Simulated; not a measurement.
# The perfect BN wire along [110], 8 atoms a period, H-terminated, part 2 of 2

Aim: is the BN wire along [110], 8 atoms a period, H-terminated a metal or a semiconductor?

DFT PBE, plane waves, PAW; relaxation of a wire's period; PAW set soft_1 (the session's first sound run).

So far. Step 2 (The relaxed wire): The cell's length comes to 2.626 Å with spin left out.

## Step 3: The wire at its relaxed period

This step: DFT PBE, plane waves, PAW; bands of a perfect wire; PAW set soft_1.

At the relaxed period the bands are computed along the axis; those that cross an energy going forward count the channels that a perfect wire would open there.

input.yaml

```yaml
crystal:
  lattice:
    - [12.648, 0.0, 0.0]
    - [0.0, 11.326, 0.0]
    - [0.0, 0.0, 2.6262097145]
  atoms:
    - { symbol: H, position: [0.416883305, 0.29561954, 0.0] }
    - { symbol: B, position: [0.463120168, 0.388568147, 0.0] }
    - { symbol: H, position: [0.268714411, 0.589773296, 0.5] }
    - { symbol: H, position: [0.268714411, 0.410261086, 0.5] }
    - { symbol: B, position: [0.321177706, 0.500017191, 0.5] }
    - { symbol: "N", position: [0.540546835, 0.608783401, 0.5] }
    - { symbol: "N", position: [0.540546835, 0.391250981, 0.5] }
    - { symbol: H, position: [0.581191251, 0.687160075, 0.5] }
    - { symbol: H, position: [0.581191251, 0.312874306, 0.5] }
    - { symbol: B, position: [0.610211882, 0.500017191, 0.5] }
    - { symbol: "N", position: [0.396470446, 0.500017191, 0.0] }
    - { symbol: H, position: [0.416883305, 0.704414842, 0.0] }
    - { symbol: B, position: [0.463120168, 0.611466235, 0.0] }
    - { symbol: "N", position: [0.685571575, 0.500017191, 0.0] }
    - { symbol: H, position: [0.734723506, 0.572255718, 0.0] }
    - { symbol: H, position: [0.734723506, 0.427778664, 0.0] }
kpoints:
  mp_grid: { grid: [1, 1, 31] }
  band_path: { path: ["Γ", Z], npoints: 90 }
scf:
  occupations: { method: fermi_dirac, width: 0.05 }
hamiltonian:
  xc: pbe
  pseudopotentials: { kind: paw, paw: { folder: soft_1 } }
output:
  dos: { e_range: [-5, 4] }
  write_potential: true
  write_density: true
  volumetric_format: npy
```

Run with:

```
$ dft run input.yaml --threads 4 --pin off --max-ram 16384MiB --backend cpu --events-out ev --progress --plain --runs-dir out
```

Numbers of over 12 decimals in the logs are rounded to 6 here.

Log:

```text
[...]
Crystal: 16 atoms, lattice volume = 376.208 Å³
Basis set: ecut = 420 eV, 7383 PW (Γ)
Bands: 36, of which v1, the nominal top of the filled ones, is band 20 counted from 1 (19 counted from 0)
Symmetry: 4 space group operations
[...]
k-points: 16 of 31
[...]
SCF iter   1: F=—  HF=-2303.550732 eV  |F-HF|=—  |Δ(HF+E_count)|=         —  Δρ=7.55e-2  dr2=2.63e1  ethr=3.10e-3  ⟨swp⟩=8.4  Hψ=3396  notcnv=0  defer=19
[...]
SCF iter  10: F=-2294.074234 eV  HF=-2294.074234 eV  |F-HF|=5.45e-9  |Δ(HF+E_count)|=   3.75e-8  Δρ=2.04e-6  dr2=9.23e-9  ethr=2.50e-10  ⟨swp⟩=22.7  Hψ=5060  notcnv=0
SCF 1 converged in 10 iterations: F = -2294.074234 eV  dr2 = 9.23e-9
[...]
NSCF: frozen V_eff on 91 k-points
WARN: The output density's exchange-correlation potential varies sharply where the density is thin. Do not read a vacuum level from v_tot or v_xc, or from such a field of the output density. On a cell that repeats whose density bears no net charge and no dipole along the vacuum's axis use v_es (v_loc + v_h of the components); under efield.dipole_correction with no amplitude use v_es + v_field, which holds any externa [...]
SCF converged after 10 iterations
Free energy (F): -2294.074234 eV
[...]
Internal energy: -2294.074234 eV  (E = F + TS)
E sigma→0 (E₀):  -2294.074234 eV
Entropy (-TS):   -0.000000 eV (-0.000 meV/atom)
Fermi energy:    -1.385083 eV
[...]
--- Band table (eV; the first three rows and the last of 16) ---
  k-point 0: bands = [... 16 lower, -4.1391, -2.9648, -2.7360, -2.2694, -0.7056, 0.1626, 0.7750, 2.0491, ... 12 higher]
  k-point 1: bands = [... 16 lower, -4.1287, -2.9678, -2.7946, -2.2654, -0.6890, 0.1803, 0.7981, 2.0674, ... 12 higher]
  k-point 2: bands = [... 16 lower, -4.1035, -3.0473, -2.8916, -2.2542, -0.6412, 0.2334, 0.8659, 2.1213, ... 12 higher]
  k-point 15: bands = [... 16 lower, -4.3405, -3.6468, -3.4369, -2.1817, 2.7604, 3.1367, 3.4571, 3.8978, ... 12 higher]
```

Wall time 17 s (4 threads of Intel Xeon Platinum 8488C (Sapphire Rapids), shared host); peak memory 1 GiB.

In the SCF lines HF is the Harris–Foulkes energy and dr2 the Hartree energy of the density residual, in eV; the loop may stop once dr2 is under the threshold and the program's other checks hold. Hψ counts applications of the Hamiltonian.

This step gave:

```
band gap : 1.445 eV
```

Electronic bands along the path, in eV, zero at the Fermi level:

```
point  band 17  band 18  band 19  band 20  band 21  band 22  band 23  band 24
    Γ    -2.75    -1.58    -1.35    -0.88     0.68     1.55     2.16     3.43
    Z    -2.96    -2.26    -2.05    -0.80     4.24     4.54     4.75     5.29
```

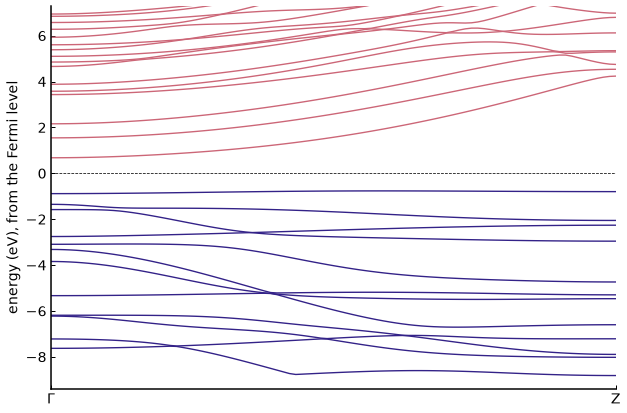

Electronic bands along the path; lines of filled and empty bands in two colours.

The gap is 1.44 eV, with spin left out.

The path shows an indirect gap of 1.44 eV (valence top between Γ and Z, conduction bottom at Γ). The least direct gap is 1.56 eV.

## Step 4: Levels at the same atoms, cutoff 500 eV, k-mesh 1×1×23

This step: DFT r2SCAN, plane waves, PAW; bands of a perfect wire at the PBE geometry; PAW set soft_1.

The atoms stay at the PBE geometry and the functional changes. r2SCAN also reads the kinetic-energy density; it often gives larger moments and wider gaps than PBE, at a higher cost. Against the first PBE run of this kind, the cutoff is 500 eV against 420 and the mesh along the wire has 23 points against 31.

Edit input.yaml of step 3 so:

```diff
@@ -23,3 +23,3 @@
 kpoints:
-  mp_grid: { grid: [1, 1, 31] }
+  mp_grid: { grid: [1, 1, 23] }
   band_path: { path: ["Γ", Z], npoints: 90 }
@@ -28,8 +28,3 @@
 hamiltonian:
-  xc: pbe
+  xc: r2scan
   pseudopotentials: { kind: paw, paw: { folder: soft_1 } }
-output:
-  dos: { e_range: [-5, 4] }
-  write_potential: true
-  write_density: true
-  volumetric_format: npy
```

Log:

```text
[...]
Crystal: 16 atoms, lattice volume = 376.208 Å³
Basis set: ecut = 500 eV, 9519 PW (Γ), exchange–correlation on 384×360×80 points (64 copies of the dense FFT grid, shifted against one another)
Bands: 36, of which v1, the nominal top of the filled ones, is band 20 counted from 1 (19 counted from 0)
Symmetry: 4 space group operations
[...]
k-points: 12 of 23
[...]
SCF iter   1: F=—  HF=-2308.527505 eV  |F-HF|=—  |Δ(HF+E_count)|=         —  Δρ=7.32e-2  dr2=2.45e1  dr2_τ=2.51e0  ethr=3.10e-3  ⟨swp⟩=8.4  Hψ=2590  notcnv=0  defer=16
[...]
SCF iter   9: F=-2301.215314 eV  HF=-2301.215314 eV  |F-HF|=9.18e-9  |Δ(HF+E_count)|=   1.12e-6  Δρ=5.16e-6  dr2=7.78e-8  dr2_τ=1.45e-8  ethr=2.50e-10  ⟨swp⟩=24.2  Hψ=4240  notcnv=0
SCF 1 converged in 9 iterations: F = -2301.215314 eV  dr2 = 7.78e-8
[...]
SCF converged after 9 iterations
Free energy (F): -2301.215314 eV
[...]
Internal energy: -2301.215314 eV  (E = F + TS)
E sigma→0 (E₀):  -2301.215314 eV
Fermi energy:    -1.261711 eV
[...]
--- Band table (eV; the first three rows and the last of 12) ---
  k-point 0: bands = [... 16 lower, -4.4216, -3.2023, -2.9375, -2.5184, -0.2042, 0.7189, 1.3028, 2.5542, ... 12 higher]
  k-point 1: bands = [... 16 lower, -4.4024, -3.2124, -3.0422, -2.5114, -0.1740, 0.7518, 1.3464, 2.5940, ... 12 higher]
  k-point 2: bands = [... 16 lower, -4.3617, -3.4345, -3.1376, -2.4925, -0.0876, 0.8503, 1.4712, 2.7121, ... 12 higher]
  k-point 11: bands = [... 16 lower, -4.6641, -3.9410, -3.7773, -2.4385, 3.2183, 3.5926, 4.0703, 4.3534, ... 12 higher]
```

Elapsed: 29 s, on 4 threads; peak memory 1.7 GiB; 1.9 min of CPU time.

Numbers from this step:

```yaml
band_gap: 2.202 eV
```

The electronic bands at the labelled points (eV, zero at the Fermi level):

```
point  band 17  band 18  band 19  band 20  band 21  band 22  band 23  band 24
    Γ    -3.16    -1.94    -1.68    -1.26     1.06     1.98     2.56     3.82
    Z    -3.40    -2.68    -2.52    -1.18     4.62     4.87     5.19     5.63
```

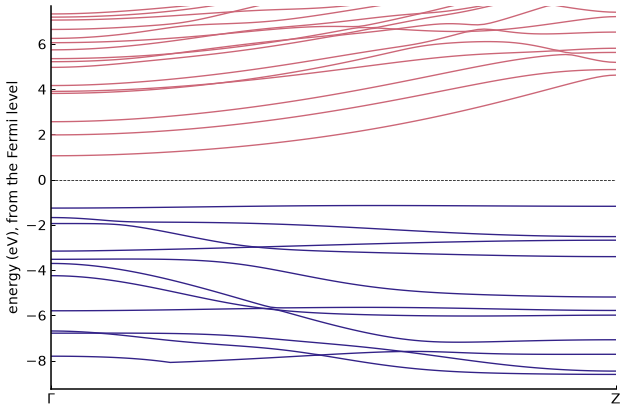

Electronic bands along the path; lines of filled and empty bands in two colours.

The gap is 2.20 eV, against 1.44 eV under PBE at the relaxed period.

## Step 5: Levels at the same atoms, level HSE06, cutoff 420 eV

This step: DFT HSE06, plane waves, PAW; levels of a perfect wire at the PBE geometry; PAW set soft_1.

The atoms stay at the PBE geometry and the functional changes. HSE06 mixes in a quarter of short-range exact exchange, which removes part of the self-interaction that closes gaps; it is dear, so the mesh is thinner and no path is run. Against the first PBE run of this kind, the mesh along the wire has 12 points against 31.

Edit input.yaml of step 4 so:

```diff
@@ -23,4 +23,3 @@
 kpoints:
-  mp_grid: { grid: [1, 1, 23] }
-  band_path: { path: ["Γ", Z], npoints: 90 }
+  mp_grid: { grid: [1, 1, 12] }
 scf:
@@ -28,3 +27,3 @@
 hamiltonian:
-  xc: r2scan
+  xc: hse06
   pseudopotentials: { kind: paw, paw: { folder: soft_1 } }
```

Log:

```text
[...]
Crystal: 16 atoms, lattice volume = 376.208 Å³
Basis set: ecut = 420 eV, 7383 PW (Γ)
Bands: 36, of which v1, the nominal top of the filled ones, is band 20 counted from 1 (19 counted from 0)
Symmetry: 4 space group operations
[...]
k-points: 7 of 12
[...]
SCF iter   7: F=-2294.075630 eV  HF=-2294.075648 eV  |F-HF|=1.74e-5  |Δ(HF+E_count)|=   1.76e-4  Δρ=1.73e-4  dr2=8.00e-5  ethr=2.73e-6  ⟨swp⟩=3.0  Hψ=478  notcnv=0
[...]
Fermi energy:    -1.661909 eV
[...]
--- Band table (eV; the first three rows and the last of 7) ---
  k-point 0: bands = [... 16 lower, -5.0731, -3.7848, -3.5199, -3.1203, -0.4126]
  k-point 1: bands = [... 16 lower, -5.0152, -3.9944, -3.7265, -3.0954, -0.3006]
  k-point 2: bands = [... 16 lower, -4.9100, -4.7804, -3.7780, -3.0436, 0.0157]
  k-point 6: bands = [... 16 lower, -5.3209, -4.5682, -4.3996, -3.0229, 3.4218]
  guard bands above this table: 15 of the run's 36 bands. The solve was not asked for them (output.publish_guard_bands: true or output.eigenvalues: true publishes all)
[key lines of the parts left out:]
Free energy (F): -2294.804362 eV
```

Elapsed: 28 s, on 4 threads; peak memory 4.2 GiB.

Numbers from this step:

```
band gap : 2.587 eV
```

The gap is 2.59 eV, against 1.44 eV under PBE at the relaxed period.

## Step 6: Results

```yaml
cell_length_pbe: 2.626 Å
gap_pbe: 1.44 eV
gap_r2scan: 2.20 eV
gap_hse06: 2.59 eV
```

**Reading.** Under PBE the cell's length is 2.63 Å, and a gap of 1.44 eV makes it a semiconductor. At the relaxed period the wire is gapped under every functional, from 1.44 eV (PBE) to 2.59 eV (HSE06). Weak screening in one dimension makes quasiparticle gaps larger than the semilocal gaps, as a rule. Plain hydrogen on a compound's surface is a simple closure: it may leave surface states, and facets that end in unlike atoms put a field across the wire, both of which shrink the gap. A hybrid's gap is read on a coarse mesh, without a band path.

[Logs are printed without paths, hosts, clocks, repeated set-up lines and the standing remarks that a program may print on its own settings, such as how far it seeks lower states.]

[Hosts, paths, dates, database ids (printed as entryN), source tags and the programs' standing remarks are cut or masked in the printed files.]
